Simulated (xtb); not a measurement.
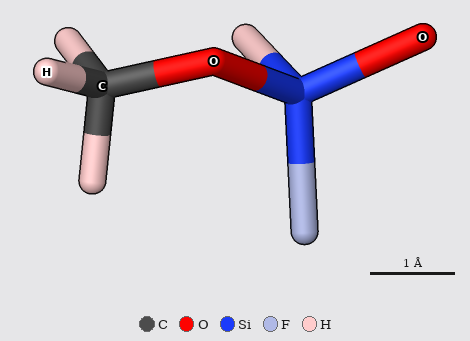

Figure 1. The starting structure (stick view, seen at a tilt). Bond lengths as drawn: C–H 1.05 to 1.15 Å, C–O 1.41 Å, F–Si 1.67 Å, H–Si 1.50 Å and O–Si 1.65 to 1.74 Å.

## Run report: CH₄FO₂Si, geometry relaxation (part 1 of 4)

- system: CH₄FO₂Si, multiplicity 2, SMILES CO[SiH]([O])F
- method: GFN2-xTB (xtb 6.7.1)

The geometry: force field.

**The input (coord)**
```
$coord
      0.825810316461      1.778988173723      1.468506171447  c
     -1.050309780067     -0.113005622253      1.542394462920  o
     -0.870596825615     -1.861002287531     -1.232479378481  si
     -2.506721704316     -4.501327628859     -0.945996897988  o
     -1.820373175852     -0.142296377184     -3.713500807502  f
      2.701741440377      1.152921908634      1.359846919281  h
      0.404590363282      3.171527354959     -0.153823706545  h
      0.644207635885      3.021483100664      3.194770986292  h
      1.838892491873     -2.594782941724     -1.552032066155  h
$end
```

**File .CHRG**
```
0
```

**File .UHF**
```
1
```

Launched with:
```bash
xtb coord --json --ohess | tee coord.out
```

**Log**
```
* xtb version 6.7.1
   ID    Z sym.   atoms
    1    6 c      1
    2    8 o      2, 4
    3   14 si     3
    4    9 f      5
    5    1 h      6-9

           -------------------------------------------------
          |                Calculation Setup                |
           -------------------------------------------------

          program call               : xtb coord --json --ohess
          coordinate file            : coord
          omp threads                :                     1

           -------------------------------------------------
          |                 G F N 2 - x T B                 |
           -------------------------------------------------

      * Hamiltonian:
        H0-scaling (s, p, d)           1.850000    2.230000    2.230000
        zeta-weighting                 0.500000
      * Dispersion:
        s8                             2.700000
        a1                             0.520000
        a2                             5.000000
        s9                             5.000000
      * Repulsion:
        kExp                           1.500000    1.000000
        rExp                           1.000000
      * Coulomb:
        alpha                          2.000000
        third order                    shell-resolved
        anisotropic                    true
        a3                             3.000000
        a5                             4.000000
        cn-shift                       1.200000
        cn-exp                         4.000000
        max-rad                        5.000000

          ...................................................
          :                      SETUP                      :
          :.................................................:
          :  # basis functions                  30          :
          :  # atomic orbitals                  29          :
          :  # shells                           15          :
          :  # electrons                        31          :
          :  max. iterations                   250          :
          :  Hamiltonian                  GFN2-xTB          :
          :  restarted?                      false          :
          :  GBSA solvation                  false          :
          :  PC potential                    false          :
          :  electronic temp.          300.0000000     K    :
          :  accuracy                    1.0000000          :
          :  -> integral cutoff          0.2500000E+02      :
          :  -> integral neglect         0.1000000E-07      :
          :  -> SCF convergence          0.1000000E-05 Eh   :
          :  -> wf. convergence          0.1000000E-03 e    :
          :  Broyden damping             0.4000000          :
          :  net charge                          0          :
          :  unpaired electrons                  1          :
          ...................................................

 iter      E             dE          RMSdq      gap      omega  full diag
   1    -18.7630404 -0.187630E+02  0.701E+00    9.19       0.0  T
   2    -18.7887947 -0.257544E-01  0.528E+00    6.96       1.0  T
   3    -18.7352482  0.535466E-01  0.429E+00    8.24       1.0  T
   4    -18.8412295 -0.105981E+00  0.326E+00    7.78       1.0  T
   5    -18.8647130 -0.234835E-01  0.186E+00    7.75       1.0  T
   6    -18.8736025 -0.888957E-02  0.119E+00    8.00       1.0  T
   7    -18.8808378 -0.723533E-02  0.659E-01    7.96       1.0  T
   8    -18.8807346  0.103213E-03  0.518E-01    7.96       1.0  T
   9    -18.8742874  0.644722E-02  0.783E-01    8.03       1.0  T
  10    -18.8810086 -0.672122E-02  0.169E-01    7.96       1.0  T
  11    -18.8810595 -0.508827E-04  0.817E-02    7.99       1.0  T
  12    -18.8810687 -0.913781E-05  0.747E-02    7.98       1.0  T
  13    -18.8811005 -0.318487E-04  0.269E-02    7.98       1.2  T
  14    -18.8811058 -0.527019E-05  0.801E-03    7.98       4.2  T
  15    -18.8811059 -0.146502E-06  0.391E-03    7.98       8.5  T
  16    -18.8811060 -0.939511E-07  0.724E-04    7.98      46.0  T
  17    -18.8811060 -0.110827E-08  0.505E-04    7.98      66.0  T

   *** convergence criteria satisfied after 17 iterations ***

         #    Occupation            Energy/Eh            Energy/eV
      -------------------------------------------------------------
         1        2.0000           -0.8655738             -23.5535
       ...           ...                  ...                  ...
        10        2.0000           -0.5209889             -14.1768
        11        2.0000           -0.5139379             -13.9850
        12        2.0000           -0.4844785             -13.1833
        13        2.0000           -0.4809784             -13.0881
        14        1.9997           -0.4675508             -12.7227
        15        1.9614           -0.4628324             -12.5943
        16        1.0389           -0.4567316             -12.4283 (HOMO)
        17                         -0.1635524              -4.4505 (LUMO)
        18                         -0.1470473              -4.0014
        19                         -0.1436142              -3.9079
        20                         -0.0201760              -0.5490
        21                          0.0036705               0.0999
       ...                                ...                  ...
        29                          0.7215400              19.6341
      -------------------------------------------------------------
                  HL-Gap            0.2931792 Eh            7.9778 eV
             Fermi-level           -0.3849602 Eh          -10.4753 eV

 SCC (total)                   0 d,  0 h,  0 min,  0.004 sec
 SCC setup                      ...        0 min,  0.000 sec (  1.475%)
 Dispersion                     ...        0 min,  0.000 sec (  4.686%)
 classical contributions        ...        0 min,  0.000 sec (  0.338%)
 integral evaluation            ...        0 min,  0.000 sec ( 12.221%)
 iterations                     ...        0 min,  0.002 sec ( 57.891%)
 molecular gradient             ...        0 min,  0.001 sec ( 21.678%)
 printout                       ...        0 min,  0.000 sec (  1.542%)

         :::::::::::::::::::::::::::::::::::::::::::::::::::::
         ::                     SUMMARY                     ::
         :::::::::::::::::::::::::::::::::::::::::::::::::::::
         :: total energy             -18.798399261582 Eh    ::
         :: gradient norm              0.146613408602 Eh/a0 ::
         :: HOMO-LUMO gap              7.977812007255 eV    ::
         ::.................................................::
         :: SCC energy               -18.881103898846 Eh    ::
         :: -> isotropic ES            0.067255810341 Eh    ::
         :: -> anisotropic ES          0.003314683295 Eh    ::
         :: -> anisotropic XC         -0.000432224392 Eh    ::
         :: -> dispersion             -0.004225349187 Eh    ::
         :: repulsion energy           0.082704637264 Eh    ::
         :: add. restraining           0.000000000000 Eh    ::
         :: total charge              -0.000000000000 e     ::
         :::::::::::::::::::::::::::::::::::::::::::::::::::::

      -----------------------------------------------------------
     |                   =====================                   |
     |                        A N C O P T                        |
     |                   =====================                   |
     |               Approximate Normal Coordinate               |
     |                Rational Function Optimizer                |
      -----------------------------------------------------------
      -----------------------------------------------------------
     |                   =====================                   |
     |                        A N C O P T                        |
     |                   =====================                   |
     |               Approximate Normal Coordinate               |
     |                Rational Function Optimizer                |
      -----------------------------------------------------------

          ...................................................
          :                      SETUP                      :
          :.................................................:
          :   optimization level            normal          :
          :   max. optcycles                   200          :
          :   ANC micro-cycles                  20          :
          :   degrees of freedom                21          :
          :.................................................:
          :   RF solver                   davidson          :
          :   write xtbopt.log                true          :
          :   linear?                        false          :
          :   energy convergence         0.5000000E-05 Eh   :
          :   grad. convergence          0.1000000E-02 Eh/α :
          :   maxmium RF displ.          1.0000000          :
          :   Hlow (freq-cutoff)         0.1000000E-01      :
          :   Hmax (freq-cutoff)         5.0000000          :
          :   S6 in model hess.         20.0000000          :
          ...................................................

generating ANC from exact Hessian ...
Using Lindh-Hessian (1995)
 Shifting diagonal of input Hessian by    5.5782291701081520E-003
 Lowest  eigenvalues of input Hessian
    0.000000    0.000000    0.000000    0.000000    0.000000    0.000000
    0.010000    0.014671    0.018494    0.042229    0.048378    0.060099
    0.070191    0.083791    0.097592    0.119533    0.153944    0.162261
 Highest eigenvalues
    0.880305    0.951327    1.147877    1.352881    1.496734    1.624304

........................................................................
.............................. CYCLE    1 ..............................
........................................................................

 iter      E             dE          RMSdq      gap      omega  full diag
   1    -18.8811060 -0.188811E+02  0.452E-04    7.98       0.0  T
   2    -18.8811060  0.208595E-07  0.133E-03    7.98      25.1  T
   3    -18.8811060 -0.223177E-07  0.165E-04    7.98     201.5  T
   4    -18.8811060 -0.207205E-09  0.950E-05    7.98     350.9  T
     SCC iter.                  ...        0 min,  0.001 sec
     gradient                   ...        0 min,  0.001 sec
 * total energy  :   -18.7983993 Eh     change       -0.2258520E-08 Eh
   gradient norm :     0.1466128 Eh/α   predicted     0.0000000E+00 (-100.00%)
   displ. norm   :     0.2764876 α      lambda       -0.2527342E-01
   maximum displ.:     0.1471653 α      in ANC's #3, #14, #8, ...

........................................................................
.............................. CYCLE    2 ..............................
........................................................................

 iter      E             dE          RMSdq      gap      omega  full diag
   1    -18.9128018 -0.189128E+02  0.100E+00    8.28       0.0  T
   2    -18.9044009  0.840088E-02  0.100E+00    8.15       1.0  T
   3    -18.9058774 -0.147643E-02  0.102E+00    8.32       1.0  T
   4    -18.9141449 -0.826754E-02  0.406E-01    8.32       1.0  T
   5    -18.9146499 -0.504992E-03  0.196E-01    8.29       1.0  T
   6    -18.9147402 -0.903515E-04  0.152E-01    8.30       1.0  T
   7    -18.9148221 -0.818401E-04  0.518E-02    8.30       1.0  T
   8    -18.9148244 -0.229791E-05  0.129E-02    8.30       2.6  T
   9    -18.9148245 -0.681883E-07  0.789E-03    8.30       4.2  T
  10    -18.9148246 -0.192013E-06  0.188E-03    8.30      17.7  T
  11    -18.9148247 -0.565954E-08  0.482E-04    8.30      69.1  T
  12    -18.9148247 -0.135902E-08  0.130E-04    8.30     256.9  T
     SCC iter.                  ...        0 min,  0.001 sec
     gradient                   ...        0 min,  0.001 sec
 * total energy  :   -18.8186321 Eh     change       -0.2023280E-01 Eh
   gradient norm :     0.0901444 Eh/α   predicted    -0.1360273E-01 ( -32.77%)
   displ. norm   :     0.3610149 α      lambda       -0.2279831E-01
   maximum displ.:     0.1458819 α      in ANC's #3, #16, #14, ...

........................................................................
.............................. CYCLE    3 ..............................
........................................................................

 iter      E             dE          RMSdq      gap      omega  full diag
   1    -18.9549959 -0.189550E+02  0.161E+00    8.51       0.0  T
   2    -18.9502804  0.471556E-02  0.117E+00    8.46       1.0  T
   3    -18.9485207  0.175967E-02  0.123E+00    8.57       1.0  T
   4    -18.9571284 -0.860772E-02  0.441E-01    8.59       1.0  T
   5    -18.9578102 -0.681795E-03  0.185E-01    8.57       1.0  T
   6    -18.9578175 -0.728590E-05  0.132E-01    8.58       1.0  T
   7    -18.9578359 -0.184064E-04  0.271E-02    8.58       1.2  T
   8    -18.9578417 -0.581658E-05  0.475E-03    8.59       7.0  T
   9    -18.9578418 -0.408971E-07  0.390E-03    8.59       8.6  T
  10    -18.9578418 -0.204642E-07  0.107E-03    8.59      31.2  T
  11    -18.9578418 -0.296808E-09  0.359E-04    8.59      92.9  T
  12    -18.9578418 -0.781068E-09  0.783E-05    8.59     426.0  T
     SCC iter.                  ...        0 min,  0.001 sec
     gradient                   ...        0 min,  0.001 sec
 * total energy  :   -18.8296539 Eh     change       -0.1102180E-01 Eh
   gradient norm :     0.0565920 Eh/α   predicted    -0.1288483E-01 (  16.90%)
   displ. norm   :     0.2329246 α      lambda       -0.3958149E-02
   maximum displ.:     0.1492966 α      in ANC's #3, #2, #8, ...

........................................................................
.............................. CYCLE    4 ..............................
........................................................................
```

The xtb run behind this (9 atoms in its input) took 0.17 s on one thread of AMD EPYC 9R45 (Zen 5). The host was shared with other jobs, which can slow a run.
